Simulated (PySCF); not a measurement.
# C2H4 (SMILES [CH2][CH2]) at 6 levels

Aim: a comparison of 6 runs (U-wB97X-V/STO-3G, UB2PLYP/STO-3G, UM06-2X/STO-3G, UPBE0/STO-3G, NEVPT2(4,4)/STO-3G, ROCCSD(T)/STO-3G) of C2H4. Input form: a Python script.

Program for the calculation: PySCF 2.14.0.

2 further runs of the same task are left out: 2 set aside as unsound or not needed.

### 1 The system as given

C2H4: 6 atoms, total charge 0, spin state triplet. As SMILES, `[CH2][CH2]`. One bond was lengthened or shortened from a relaxed shape.

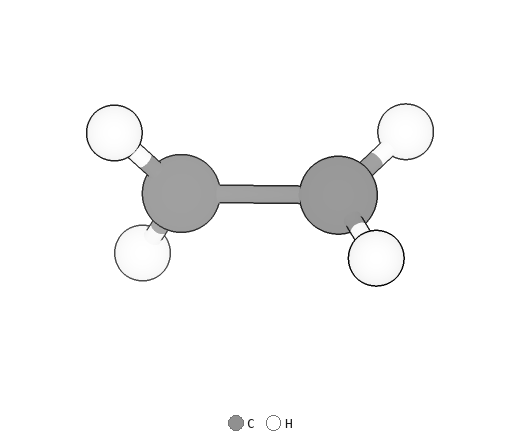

The structure, seen from a chosen angle (carbon grey, hydrogen white).

### 2 The energy at U-wB97X-V/STO-3G (run 1)

calc.py reads:

```python
from pyscf import gto, dft

mol = gto.M(
    atom=[
    ('C', (-0.229520, -0.955539, -0.138234)),
    ('C', (0.165950, 0.682780, 0.091800)),
    ('H', (-1.249480, -1.283899, -0.274964)),
    ('H', (0.522670, -1.731019, -0.132974)),
    ('H', (0.393070, 1.338980, -0.735770)),
    ('H', (0.199560, 1.129430, 1.075110)),
],
    verbose=3,
    basis='sto-3g',
    charge=0,
    spin=2,
    max_memory=1860,
)

mf = dft.UKS(mol)
mf.xc = 'wb97x-v'
mf.conv_tol = 1e-10
mf.nlcgrids.level = 1
mf.grids.level = 5
mf.kernel()
if not mf.converged:
    mf = mf.newton().run(mf.mo_coeff, mf.mo_occ)

e_final = mf.e_tot
print('E = %.10f Eh' % e_final)
```

Command:

```
$ OMP_NUM_THREADS=1 python calc.py
```

Standard output:

```text
WARN: HOMO -0.0560315671176181 >= LUMO -0.0564142608261376

converged SCF energy = -77.4643549459832  <S^2> = 2.004577  2S+1 = 3.0030498
E = -77.4643549460 Eh
```

Run time: 17 s. Hardware: 1 thread of Arm Neoverse V1, shared host; peak memory 0.19 GiB.

### 3 The energy at UB2PLYP/STO-3G (run 2)

job.py reads:

```python
from pyscf import gto, dft, mp

mol = gto.M(
    atom=[
    ('C', (-0.229520, -0.955539, -0.138234)),
    ('C', (0.165950, 0.682780, 0.091800)),
    ('H', (-1.249480, -1.283899, -0.274964)),
    ('H', (0.522670, -1.731019, -0.132974)),
    ('H', (0.393070, 1.338980, -0.735770)),
    ('H', (0.199560, 1.129430, 1.075110)),
],
    max_memory=1860,
    charge=0,
    verbose=4,
    basis='sto-3g',
    spin=2,
)

calc0 = dft.UKS(mol)
calc0.xc = '0.53*HF + 0.47*B88, 0.73*LYP'
calc0.grids.level = 5
calc0.conv_tol = 1e-10
calc0.kernel()
if not calc0.converged:
    calc0 = calc0.newton().run(calc0.mo_coeff, calc0.mo_occ)

pt = mp.MP2(calc0, frozen=2).run()
e_final = calc0.e_tot + 0.27 * pt.e_corr
print('PT2 part  %.8f' % (0.27 * pt.e_corr))
print('Final energy', e_final)
```

Command:

```
$ OMP_NUM_THREADS=1 python job.py
```

Standard output:

```text
PySCF version 2.14.0

[... 57 lines left out ...]
WARN: HOMO -0.0578024171188361 >= LUMO -0.0581714756159843
[... 34 lines left out ...]
converged SCF energy = -77.3177172550008  <S^2> = 2.0088509  2S+1 = 3.0058948
[... 1 line left out ...]
******** <class 'pyscf.mp.ump2.UMP2'> ********
nocc = (np.int64(7), np.int64(5)), nmo = (12, 12)
frozen orbitals 2
E(UMP2) = -77.4124090042101  E_corr = -0.0946917492092711
E(SCS-UMP2) = -77.4249106398669  E_corr = -0.107193384866053
E_corr(same-spin) = -0.0074269779058526
E_corr(oppo-spin) = -0.0872647713034185
PT2 part  -0.02556677
Final energy -77.34328402728731
```

It took 3.3 s on 1 thread of Arm Neoverse V1, shared host; peak memory 0.19 GiB.

### 4 A single-point energy at UM06-2X/STO-3G (run 3)

calc.py reads:

```python
from pyscf import gto, dft

mol = gto.M(
    atom='''
C   -0.229520  -0.955539  -0.138234
C    0.165950   0.682780   0.091800
H   -1.249480  -1.283899  -0.274964
H    0.522670  -1.731019  -0.132974
H    0.393070   1.338980  -0.735770
H    0.199560   1.129430   1.075110
''',
    max_memory=1860,
    basis='sto-3g',
    spin=2,
    verbose=3,
)

mf = dft.UKS(mol)
mf.xc = 'm06-2x'
mf.grids.level = 5
mf.conv_tol = 1e-10
mf.kernel()
if not mf.converged:
    mf = mf.newton().run(mf.mo_coeff, mf.mo_occ)

e_final = mf.e_tot
print('E(%s) = %.9f' % ('M06-2X', e_final))
```

Command:

```
$ OMP_NUM_THREADS=1 python calc.py
```

Standard output:

```text
WARN: HOMO -0.0722158466067882 >= LUMO -0.0725752441541255

converged SCF energy = -77.4648621947676  <S^2> = 2.007212  2S+1 = 3.0048041
E(M06-2X) = -77.464862195
```

Wall time 4.8 s (1 thread of Arm Neoverse V1, shared host); peak memory 0.19 GiB.

Runs 4 to 5 aren't shown in full; the table further down has their settings and results.

### 5 A single-point energy at ROCCSD(T)/STO-3G (run 6)

input.xyz reads:

```xyz
6

C     -0.229520    -0.955539    -0.138234
C      0.165950     0.682780     0.091800
H     -1.249480    -1.283899    -0.274964
H      0.522670    -1.731019    -0.132974
H      0.393070     1.338980    -0.735770
H      0.199560     1.129430     1.075110
```

job.py reads:

```python
from pyscf import gto, cc

mol = gto.M(
    atom='input.xyz',
    spin=2,
    basis='sto-3g',
    max_memory=1860,
    charge=0,
    verbose=4,
)

mf = mol.ROHF()
mf.conv_tol = 1e-10
mf.kernel()
if not mf.converged:
    mf = mf.newton().run(mf.mo_coeff, mf.mo_occ)

mycc = cc.CCSD(mf, frozen=2)
mycc.kernel()
e_t = mycc.ccsd_t()
e_final = mycc.e_tot + e_t
print('E(%s) = %.9f' % ('CCSD(T)', e_final))
```

Command:

```
$ OMP_NUM_THREADS=1 python job.py
```

Standard output:

```text
PySCF version 2.14.0

[... 56 lines left out ...]
converged SCF energy = -76.9830040773704
[... 1 line left out ...]
WARN: RCCSD method does not support ROHF method. ROHF object is converted to UHF object and UCCSD method is called.
[... 12 lines left out ...]
Init t2, MP2 energy = -0.0759139863764513
[... 13 lines left out ...]
UCCSD converged
[... 2 lines left out ...]
E(CCSD(T)) = -77.101466850
```

It took 0.84 s on 1 thread of Arm Neoverse V1, shared host; peak memory 0.12 GiB.

### 6 Overview of the runs

| run | level | nlc grid | frozen core orbitals | energy (Eh) | dipole moment (D) of the reference | HOMO energy (eV) | LUMO energy (eV) | wall time |
| --- | --- | --- | --- | --- | --- | --- | --- | --- |
| 1 | U-wB97X-V/STO-3G | 1 | – | -77.464355 | 0.01 | -6.88 | 4.66 | 17 s |
| 2 | UB2PLYP/STO-3G | – | 2 | -77.343284 | 0.01 | -6.16 | 4.66 | 3.3 s |
| 3 | UM06-2X/STO-3G | – | – | -77.464862 | 0.01 | -5.70 | 3.81 | 4.8 s |
| 4 | UPBE0/STO-3G | – | – | -77.393576 | 0.01 | -4.46 | 2.46 | 2.8 s |
| 5 | NEVPT2(4,4)/STO-3G | – | – | -77.073191 | 0.01 | – | – | 0.84 s |
| 6 | ROCCSD(T)/STO-3G | – | 2 | -77.101467 | 0.01 | – | – | 0.84 s |

### 7 What came out

| quantity | value |
| --- | --- |
| run 6: total energy | -77.10147 Eh |
| run 6: dipole moment (Hartree–Fock density) | 0.01 D |
| run 6: correlation energy (2 core orbitals frozen) | -118.5 mEh |
| run 6: (T) correction | -0.62 mEh |
| run 6: ⟨S²⟩ of the reference determinant | 2.000 |
| run 6: T1 diagnostic | 0.015 |

What this shows: Totals of different functionals can't be ranked against each other. In runs 1, 2, 3, 4, 5, 6 the basis is minimal, so the values are rough. All runs together took 30 s, the longest 17 s.
